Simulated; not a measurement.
**RbMnBr3 (cubic perovskite) (Pm-3m): Hubbard U and Hund's J by constrained RPA**

Wanted: the parameters of a Hubbard-Kanamori model for RbMnBr3 (cubic perovskite) (Pm-3m).

Method: non-magnetic LDA, then constrained RPA, plane waves, PAW.

The structure was built from a prototype and need not be the compound's stable phase.

### Step 1. The starting structure

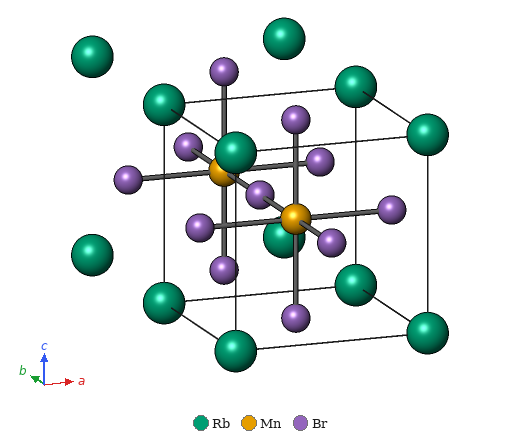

The cell as given, slightly off an axis (rubidium teal, manganese orange, bromine purple). 1×2×1 cells are drawn. Some periodic images of atoms are drawn too.

As a file:

```cif
data_structure
_symmetry_space_group_name_H-M 'Pm-3m'
_symmetry_Int_Tables_number 221
_cell_length_a 4.9225
_cell_length_b 4.9225
_cell_length_c 4.9225
_cell_angle_alpha 90.000
_cell_angle_beta 90.000
_cell_angle_gamma 90.000
_cell_volume 119.28
loop_
_atom_site_label
_atom_site_type_symbol
_atom_site_symmetry_multiplicity
_atom_site_Wyckoff_symbol
_atom_site_fract_x
_atom_site_fract_y
_atom_site_fract_z
_atom_site_occupancy
Rb1 Rb 1 a 0.00000 0.00000 0.00000 1
Mn1 Mn 1 b 0.50000 0.50000 0.50000 1
Br1 Br 3 c 0.00000 0.50000 0.50000 1
```

The structure was relaxed with LDA. The structure type comes from a generator and need not be one that this composition takes. The structure was generated from a model, not taken from a measurement. The runs that relaxed it are not among those shown. The program's search for lower electronic states was switched off, so nothing shows that the state found is the lowest. The default PAW set here is soft_2. Its files were made with PBE.

### Step 2. LDA bands and orbital weights

This step: DFT, LDA, plane waves, PAW.

File input.yaml:

```yaml
crystal:
  lattice:
    - [0.0, -4.92250411, 0.0]
    - [0.0, 0.0, 4.92250411]
    - [-4.92250411, 0.0, 0.0]
  atoms:
    - { symbol: Rb, position: [0.0, 0.0, 0.0] }
    - { symbol: Mn, position: [0.5, 0.5, 0.5] }
    - { symbol: Br, position: [0.5, 0.5, 0.0] }
    - { symbol: Br, position: [0.5, 0.0, 0.5] }
    - { symbol: Br, position: [0.0, 0.5, 0.5] }
kpoints:
  mp_grid: { grid: [6, 6, 6] }
  band_path:
    path:
      - [[0.0, 0.0, 0.0], [0.0, 0.5, 0.0], [0.5, 0.5, 0.0], [0.0, 0.0, 0.0], [0.5, 0.5, 0.5], [0.0, 0.5, 0.0]]
      - [[0.5, 0.5, 0.5], [0.5, 0.5, 0.0]]
    npoints: 10
hamiltonian:
  xc: lda
scf:
  occupations: { method: gaussian, width: 0.08 }
  n_extra_bands: 19
  max_iter: 150
  lower_state_search: "off"
output:
  eigenvalues: true
  forces: true
  stress: true
  fatbands: true
  write_density: true
  write_potential: true
  elf: true
  volumetric_format: npy
```

Command:

```sh
$ dft run input.yaml --threads 4 --pin off --max-ram 9216MiB --backend cpu --events-out ev --progress --plain --runs-dir out
```

Numbers of over 12 decimals in the logs are rounded to 6 here.

Output:

```text
scf.n_extra_bands = 19 over 23 filled bands (N_el = 45.0): the run solves 42 bands
Engine: dft, x86_64-unknown-linux-gnu
Pseudopotentials: kind: paw
Pseudopotential: Rb, paw, valence charge 9, recommended cutoff 420 eV (normal), Rb.paw
Pseudopotential: Mn, paw, valence charge 15, recommended cutoff 420 eV (normal), Mn.paw
Pseudopotential: Br, paw, valence charge 7, recommended cutoff 420 eV (normal), Br.paw
Functional definition: SPW92
  exchange = slater_x
  correlation = pw_c
Crystal: 5 atoms, lattice volume = 119.277 Å³
Basis set: ecut = 420 eV, 2325 PW (Γ)
Bands: 42, of which v1, the nominal top of the filled ones, is band 23 counted from 1 (22 counted from 0)
Symmetry: 48 space group operations
Space group: Pm-3m (ITA 221), of the structure as read, at distance tolerance 4.9e-5 Å
k-points: 20 of 216
Non-local potential: Rb, projectors of the file, l = 0: 3, l = 1: 2, l = 2: 2
Non-local potential: Mn, projectors of the file, l = 0: 3, l = 1: 2, l = 2: 3, l = 3: 1
Non-local potential: Br, projectors of the file, l = 0: 2, l = 1: 2, l = 2: 2
PAW form: soft (Blöchl's): semilocal exchange-correlation on the pseudo side does not see the compensation charge
PAW frozen core: Rb, regenerated for the run's functional, and the local potential with it (the file was generated under x = pbe(κ = 0.804, μ = 0.219515), c = pbe(β = 0.066725))
PAW frozen core: Mn, regenerated for the run's functional, and the local potential with it (the file was generated under x = pbe(κ = 0.804, μ = 0.219515), c = pbe(β = 0.066725))
PAW frozen core: Br, regenerated for the run's functional, and the local potential with it (the file was generated under x = pbe(κ = 0.804, μ = 0.219515), c = pbe(β = 0.066725))
PAW one-centre angular grid: Rb, 110 points (default); XC on 64 Gauss nodes
PAW one-centre angular grid: Mn, 590 points (default); XC on 64 Gauss nodes
PAW one-centre angular grid: Br, 110 points (default); XC on 64 Gauss nodes
Initial density: superposition of atomic densities (neutral atoms: chi_scale 0, normalization atom), corrected by the library's trained network
Initial wavefunctions: pseudopotential atomic-orbital guess
Functional: x = slater, c = lda
SCF iter   1: F=—  HF=-15096.880479 eV  |F-HF|=—  |Δ(HF+E_count)|=         —  Δρ=1.38e-2  dr2=9.23e-2  ethr=1.77e-3  ⟨swp⟩=6.5  Hψ=4226  notcnv=0  defer=141
preconditioner: auto → Kerker (q_TF=auto, 2.319 Å⁻¹)  [metal: Δε(μ)=0.047 eV  Ē_g=13.906 eV  σ=0.080 eV  W_gap=0.32  n_scr=26 (ndim 8)  ℏωp=20.1 eV  f_vac=0.009  D(μ)=11.16/eV (n_scr^D=146)]
SCF iter   2: F=—  HF=-15096.866007 eV  |F-HF|=—  |Δ(HF+E_count)|=   1.45e-2  Δρ=7.17e-3  dr2=3.51e-2  ethr=2.05e-4  ⟨swp⟩=1.4  Hψ=1011  notcnv=0  defer=190
SCF iter   3: F=—  HF=-15096.858110 eV  |F-HF|=—  |Δ(HF+E_count)|=   7.90e-3  Δρ=1.04e-3  dr2=2.21e-3  ethr=7.80e-5  ⟨swp⟩=1.6  Hψ=652  notcnv=0  defer=190
SCF iter   4: F=—  HF=-15096.857746 eV  |F-HF|=—  |Δ(HF+E_count)|=   3.64e-4  Δρ=3.90e-4  dr2=1.31e-4  ethr=4.90e-6  ⟨swp⟩=2.0  Hψ=914  notcnv=0  defer=190
SCF iter   5: F=—  HF=-15096.857709 eV  |F-HF|=—  |Δ(HF+E_count)|=   3.62e-5  Δρ=9.30e-5  dr2=2.80e-5  ethr=2.90e-7  ⟨swp⟩=2.0  Hψ=1069  notcnv=0  defer=190
SCF iter   6: F=—  HF=-15096.857698 eV  |F-HF|=—  |Δ(HF+E_count)|=   1.14e-5  Δρ=4.35e-5  dr2=6.10e-6  ethr=6.21e-8  ⟨swp⟩=1.9  Hψ=763  notcnv=0  defer=190
SCF iter   7: F=—  HF=-15096.857696 eV  |F-HF|=—  |Δ(HF+E_count)|=   2.39e-6  Δρ=3.21e-5  dr2=1.40e-6  ethr=1.36e-8  ⟨swp⟩=2.4  Hψ=921  notcnv=0  defer=190
SCF iter   8: F=-15096.857695 eV  HF=-15096.857695 eV  |F-HF|=4.40e-9  |Δ(HF+E_count)|=   3.10e-7  Δρ=3.67e-6  dr2=1.60e-8  ethr=2.22e-10  ⟨swp⟩=16.9  Hψ=7410  notcnv=0
SCF 1 converged in 8 iterations: F = -15096.857695 eV  dr2 = 1.60e-8
  greatest PAW one-centre occupation: 1.001 electrons in one spin orbital (limit 2), on the Mn atom at site 1 (counted from 0), in its partial waves of l = 1
NSCF: frozen V_eff on 62 k-points
SCF converged after 8 iterations
Free energy (F): -15096.857695 eV
Harris-Foulkes:  -15096.857695 eV  (|F-HF|=4.40e-9)
Internal energy: -15096.820037 eV  (E = F + TS)
E sigma→0 (E₀):  -15096.838866 eV
Entropy (-TS):   -0.037658 eV (-7.532 meV/atom)
Fermi energy:    7.409441 eV
--- Per-component energies (eV) ---
  E_band       = -393.564685
  E_kinetic    = 908.337079
  E_local      = -4060.989921  (includes V_loc(G=0)·N_el)
  E_nonlocal   = 643.915608
  E_hartree    = 1547.755974
  E_xc         = -1028.099304
  E_vxc        = -599.390081  (∫ρ·V_xc dr)
  E_paw        = -10251.450766  (= ΣΔE_a)
  E_vpaw       = -380.951170  (= ΣTr[D̂ρ^β])
  E_aug_tail   = -0.000013  (compensation charges beyond the density's cutoff)
  E_ewald      = -2857.563441
  E_core_change = 1.274746  (= ΣΔE_core)
  E_smearing   = -0.037658  (= −TS)
  E_closure    = 0.000000  (closes the sum)
  Σ components = -15096.857695   (vs F -15096.857695, Δ=0.00e0)
--- Forces (eV/Å), atoms counted from 1 ---
  atom   1  Rb     0.00000000    -0.00000000    -0.00000000
  atom   2  Mn    -0.00000000    -0.00000000    -0.00000000
  atom   3  Br    -0.00000000     0.00000000    -0.00000000
  atom   4  Br    -0.00000000     0.00000000     0.00000000
  atom   5  Br    -0.00000000     0.00000000     0.00000000
  max |Σ_I F_I| component: 1.92e-28 eV/Å
--- Stress (GPa, compression-positive) ---
       -0.026103       0.000000       0.000000
        0.000000      -0.026103       0.000000
        0.000000       0.000000      -0.026103
  P = ⅓ Tr σ = -0.0261 GPa (-0.261 kbar)
--- Band table (eV; the first three rows and the last of 20) ---
  k-point 0: bands = [... 19 lower, 5.2540, 6.4626, 6.4626, 6.4626, 7.0283, 7.0283, 9.8623, 10.5378, ... 15 higher]
  k-point 1: bands = [... 19 lower, 5.0829, 6.4709, 6.8034, 6.8034, 7.0310, 7.3921, 10.3128, 11.1217, ... 15 higher]
  k-point 2: bands = [... 19 lower, 4.9167, 6.4875, 7.0352, 7.2764, 7.2764, 7.7200, 11.5248, 11.9848, ... 15 higher]
  k-point 19: bands = [... 19 lower, 5.7139, 7.6170, 7.6170, 7.6170, 9.9854, 9.9854, 11.2209, 11.8300, ... 15 higher]
```

The job ended after 2.4 s (4 threads of Intel Xeon 6975P-C (Granite Rapids), shared host; peak memory 0.56 GiB).

This step gave:

```yaml
pressure: -0.02610 GPa
```

Electronic bands along the path, in eV, zero at the Fermi level:

```
    point  band 19  band 20  band 21  band 22  band 23  band 24  band 25  band 26
        Γ    -2.16    -2.16    -0.95    -0.95    -0.95    -0.38    -0.38     2.45
        X    -2.55    -2.55    -0.91    -0.37     0.06     0.06     0.40     5.09
        M    -3.40    -1.74    -0.10     0.03     0.03     0.13     2.56     5.89
        Γ    -2.16    -2.16    -0.95    -0.95    -0.95    -0.38    -0.38     2.45
        R    -1.70    -1.70     0.21     0.21     0.21     2.58     2.58     3.81
        X    -2.55    -2.55    -0.91    -0.37     0.06     0.06     0.40     5.09
jump to R    -1.70    -1.70     0.21     0.21     0.21     2.58     2.58     3.81
        M    -3.40    -1.74    -0.10     0.03     0.03     0.13     2.56     5.89
```

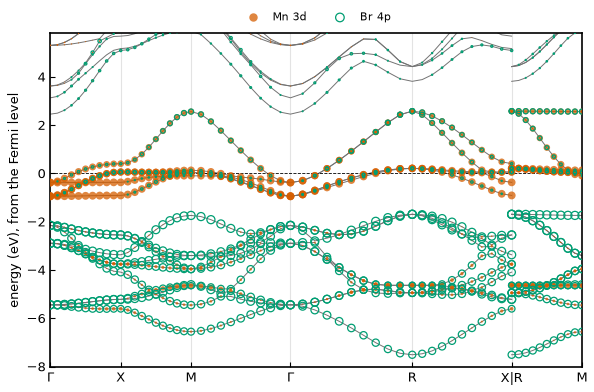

Electronic bands along the path; dots are coloured as in the legend, and their area grows with the weight.

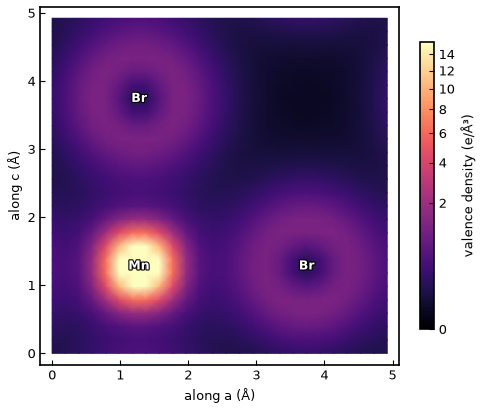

Valence density in the ac plane at fractional y = 0.500, with atoms of Mn and Br within 0.2 Å of it. It is the smooth field of the valence electrons, not physical close to the nuclei. The map starts off the cell's origin, so that atoms lie inside it. The colour scale is stretched toward low values.

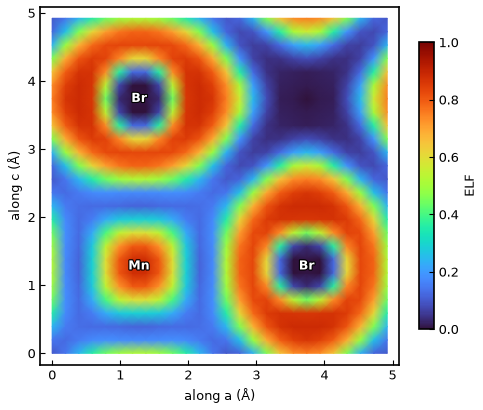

ELF in the ac plane at fractional y = 0.500, with atoms of Mn and Br within 0.2 Å of it. It is the smooth field of the valence electrons, not physical close to the nuclei. The map starts off the cell's origin, so that atoms lie inside it.

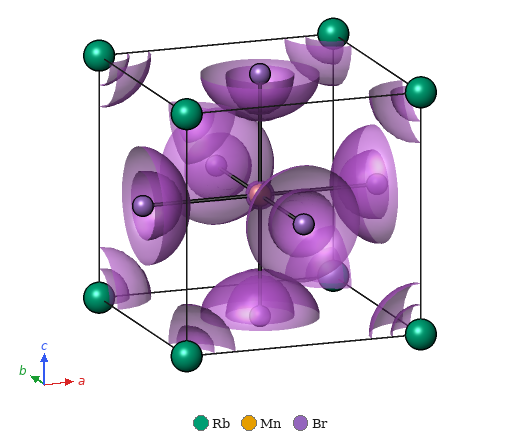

Surface of ELF = 0.82.

### Step 3. Constrained RPA: Mn d, bands v3 to c2, 4×4×4 mesh, medium accuracy

Constrained RPA screens the interaction with every transition except those inside the target bands, which a later many-body model would treat itself.

This step: constrained RPA on LDA, plane waves, PAW.

input.yaml, the sections that differ from step 2:

```yaml
kpoints:
  mp_grid: { grid: [6, 6, 6] }
output:
  crpa:
    kmesh: [4, 4, 4]
    target_bands: [v3, c2]
    projections: [{ species: Mn, l: d, shell: 3 }]
  local_orbitals:
    kmesh: [8, 8, 8]
    orbitals: [{ species: Mn, l: d, shell: 3 }]
    window: { bands: [v3, c2] }
    seedname: lo
# crystal, hamiltonian, scf: as in step 2
```

Output:

```text
[...]
Crystal: 5 atoms, lattice volume = 119.277 Å³
Basis set: ecut = 420 eV, 2325 PW (Γ)
Bands: 42, of which v1, the nominal top of the filled ones, is band 23 counted from 1 (22 counted from 0)
Symmetry: 48 space group operations
[...]
k-points: 20 of 216
[...]
SCF iter   1: F=—  HF=-15096.880474 eV  |F-HF|=—  |Δ(HF+E_count)|=         —  Δρ=1.38e-2  dr2=9.23e-2  ethr=1.77e-3  ⟨swp⟩=6.5  Hψ=4226  notcnv=0  defer=141
[...]
SCF iter   8: F=-15096.857695 eV  HF=-15096.857695 eV  |F-HF|=4.11e-9  |Δ(HF+E_count)|=   3.10e-7  Δρ=3.67e-6  dr2=1.57e-8  ethr=2.22e-10  ⟨swp⟩=10.4  Hψ=4482  notcnv=0
SCF 1 converged in 8 iterations: F = -15096.857695 eV  dr2 = 1.57e-8
[...]
NSCF: frozen V_eff on 38 k-points
[...]
cRPA screening: q 1/64
cRPA screening: q 2/64
cRPA screening: q 8/64 (q-point 3)
cRPA screening: q 11/64 (q-point 6)
cRPA screening: q 23/64 (q-point 7)
cRPA screening: q 35/64 (q-point 11)
cRPA screening: q 38/64 (q-point 22)
cRPA screening: q 46/64 (q-point 23)
cRPA screening: q 58/64 (q-point 27)
cRPA screening: q 64/64 (q-point 43)
SCF converged after 8 iterations
Free energy (F): -15096.857695 eV
[...]
Internal energy: -15096.820037 eV  (E = F + TS)
E sigma→0 (E₀):  -15096.838866 eV
Entropy (-TS):   -0.037658 eV (-7.532 meV/atom)
Fermi energy:    7.409440 eV
[...]
--- Band table (eV; the first three rows and the last of 20) ---
  k-point 0: bands = [... 19 lower, 5.2540, 6.4626, 6.4626, 6.4626, 7.0283, 7.0283, 9.8623, 10.5378, ... 15 higher]
  k-point 1: bands = [... 19 lower, 5.0829, 6.4709, 6.8034, 6.8034, 7.0310, 7.3921, 10.3128, 11.1217, ... 15 higher]
  k-point 2: bands = [... 19 lower, 4.9167, 6.4875, 7.0352, 7.2764, 7.2764, 7.7200, 11.5248, 11.9848, ... 15 higher]
  k-point 19: bands = [... 19 lower, 5.7139, 7.6170, 7.6170, 7.6170, 9.9854, 9.9854, 11.2209, 11.8300, ... 15 higher]
--- cRPA (band scheme, projected local orbitals): target bands 21..25 (1-based), 5 Wannier function(s), 4×4×4 mesh, 50 bands' worth read of 55 solved, ecut_chi 136.0 eV, v(q+G=0) probe_charge, pair densities all_electron ---
  bands read: the sum over 50 bands ends inside a degenerate multiplet in 1 slot, whose members it reads at an even weight; the widest, k=0: bands 50 to 52 (counted from 1) at 1/3 each
  χ-basis size per q: N_G = 418..442
  window electrons = 5.0000, filled by tetrahedron_uncorrected; constrained ε̄⁻¹(q = 0, 0) head = 0.237515; min gauge Gram eig = 0.5952
  Kanamori averages over each shell's own Wannier functions (sites counted from 0, functions from 1):
    Site 1, 3D, 5 of 5 d orbitals (Wannier functions 1, 2, 3, 4, 5; wannier90's mr 1, 2, 3, 4, 5):
      screened: U = 3.5644 eV, U' = 2.7018 eV, J = 0.4216 eV
      screened d-shell averages: U_bar = F0 = 2.8743 eV, J_bar = 0.5941 eV
      screened, to within: U = 4.4e-3 eV, U' = 4.4e-3 eV, J = 5.6e-4 eV
      screened d-shell averages, to within: U_bar = 3.5e-3 eV, J_bar = 7.9e-4 eV
      bare: V = 16.8487 eV, V' = 15.7020 eV, J = 0.5458 eV
      bare d-shell averages: V_bar = F0 = 15.9313 eV, J_bar = 0.7751 eV
  Hermiticity witness max|P − P†| over intra, direct and exchange elements: 2.31e-14 eV (screened), 7.11e-15 eV (bare)
  Reality witness max|Im| over intra, direct and exchange elements: 9.38e-18 eV (screened), 4.30e-17 eV (bare)
```

The job ended after 70 s (4 threads; peak memory 0.84 GiB).

Numbers from this step:

* U: 3.564 eV
* U prime (inter-orbital): 2.702 eV
* J: 0.4216 eV
* bare V: 16.85 eV
* bare J: 0.5458 eV
* stated bound on U: 0.004321 eV
* U over bare V: 0.2116
* electrons in the window: 5
* head of the constrained inverse dielectric matrix: 0.2375
* least eigenvalue of the projection's overlap: 0.5952
* target functions: 5
* bands in the sums: 50
* r.m.s. miss of the model bands: 0.001060 eV
* width of the target bands: 3.523 eV
* weight of the projected orbitals in the window: 0.8192

On the Mn d shell, screening brings the on-site interaction from 16.8 eV down to U = 3.56 eV.

Kanamori averages over each shell's functions. Crpa shells, by row:

```csv
site,element,shell,orbitals,U (eV),U' (eV),J (eV),bare V (eV),bare V' (eV),bare J (eV),bound on U (eV)
2,Mn,3D,5,3.564,2.702,0.4216,16.85,15.7,0.5458,0.004321
```

Density-density elements U_iijj, eV. U matrix, by row:

```
   orbital  Mn2 dz2  Mn2 dxz  Mn2 dyz  Mn2 dx2-y2  Mn2 dxy
   Mn2 dz2    3.325     2.83     2.83       2.382    2.506
   Mn2 dxz     2.83    3.724    2.769       2.614    2.769
   Mn2 dyz     2.83    2.769    3.724       2.614    2.769
Mn2 dx2-y2    2.382    2.614    2.614       3.325    2.938
   Mn2 dxy    2.506    2.769    2.769       2.938    3.724
```

Exchange elements U_ijji, eV. J matrix, by row:

| orbital | Mn2 dz2 | Mn2 dxz | Mn2 dyz | Mn2 dx2-y2 | Mn2 dxy |
| --- | --- | --- | --- | --- | --- |
| Mn2 dz2 | - | 0.335 | 0.335 | 0.471 | 0.491 |
| Mn2 dxz | 0.335 | - | 0.474 | 0.439 | 0.474 |
| Mn2 dyz | 0.335 | 0.474 | - | 0.439 | 0.474 |
| Mn2 dx2-y2 | 0.471 | 0.439 | 0.439 | - | 0.283 |
| Mn2 dxy | 0.491 | 0.474 | 0.474 | 0.283 | - |

Projected local orbitals of the target window. Electronic bands along the path, in eV, zero at the Fermi level; # counts the bands kept:

```csv
point,#1,#2,#3,#4,#5
Γ,-0.95,-0.95,-0.95,-0.38,-0.38
X,-0.91,-0.37,0.06,0.06,0.40
M,-0.10,0.03,0.03,0.13,2.56
Γ,-0.95,-0.95,-0.95,-0.38,-0.38
R,0.21,0.21,0.21,2.58,2.58
X,-0.91,-0.37,0.06,0.06,0.40
jump to R,0.21,0.21,0.21,2.58,2.58
M,-0.10,0.03,0.03,0.13,2.56
```

The same for Kohn-Sham, solved directly:

| point | #1 | #2 | #3 | #4 | #5 |
| --- | --- | --- | --- | --- | --- |
| Γ | -0.95 | -0.95 | -0.95 | -0.38 | -0.38 |
| X | -0.91 | -0.37 | 0.06 | 0.06 | 0.40 |
| M | -0.10 | 0.03 | 0.03 | 0.13 | 2.56 |
| Γ | -0.95 | -0.95 | -0.95 | -0.38 | -0.38 |
| R | 0.21 | 0.21 | 0.21 | 2.58 | 2.58 |
| X | -0.91 | -0.37 | 0.06 | 0.06 | 0.40 |
| R | 0.21 | 0.21 | 0.21 | 2.58 | 2.58 |
| M | -0.10 | 0.03 | 0.03 | 0.13 | 2.56 |

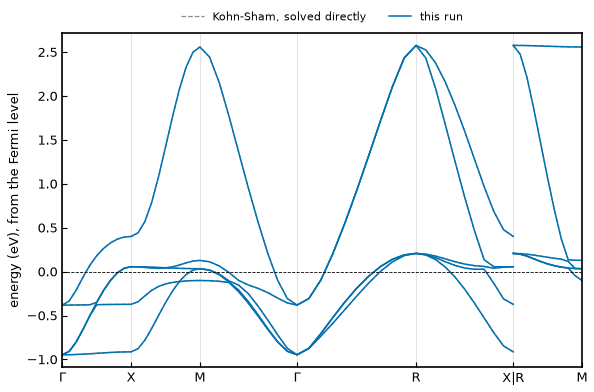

Electronic bands along the path; dashed: Kohn-Sham, solved directly.

Onsite levels, by row:

```
   orbital  level less Fermi level (eV)
   Mn2 dz2                       0.7896
   Mn2 dxz                      -0.1667
   Mn2 dyz                      -0.1667
Mn2 dx2-y2                       0.7896
   Mn2 dxy                      -0.1667
```

Largest distinct elements between sites. Hoppings, by row:

```csv
from,to,cell,distance (Å),t (eV)
Mn2 dz2,Mn2 dz2,0 -1 0,4.923,-0.4531
Mn2 dx2-y2,Mn2 dx2-y2,0 0 1,4.923,-0.3428
Mn2 dz2,Mn2 dx2-y2,0 0 1,4.923,0.191
Mn2 dz2,Mn2 dz2,1 0 0,4.923,-0.1223
Mn2 dxz,Mn2 dxz,0 0 1,4.923,-0.1196
Mn2 dx2-y2,Mn2 dx2-y2,1 0 -1,6.961,0.09
Mn2 dz2,Mn2 dz2,1 -1 0,6.961,0.0594
Mn2 dx2-y2,Mn2 dz2,1 -1 0,6.961,0.053
Mn2 dz2,Mn2 dz2,-1 0 1,6.961,-0.0324
Mn2 dz2,Mn2 dz2,0 -2 0,9.845,-0.0288
Mn2 dxy,Mn2 dz2,-1 0 -1,6.961,-0.0256
Mn2 dx2-y2,Mn2 dxz,0 -1 -1,6.961,-0.0222
```

[end of part 1 of 2]

[Paths, hosts, dates, memory and timing lines, banners, echoed tables and standing remarks are left out of the program output.]

[Logs are printed without paths, hosts, clocks, repeated set-up lines and the standing remarks that a program may print on its own settings, such as how far it seeks lower states.]

[Runs of the session that timed out or met a known fault of the program may be left out.]

[Hosts, paths, dates, database ids (printed as entryN), source tags and the programs' standing remarks are cut or masked in the printed files.]
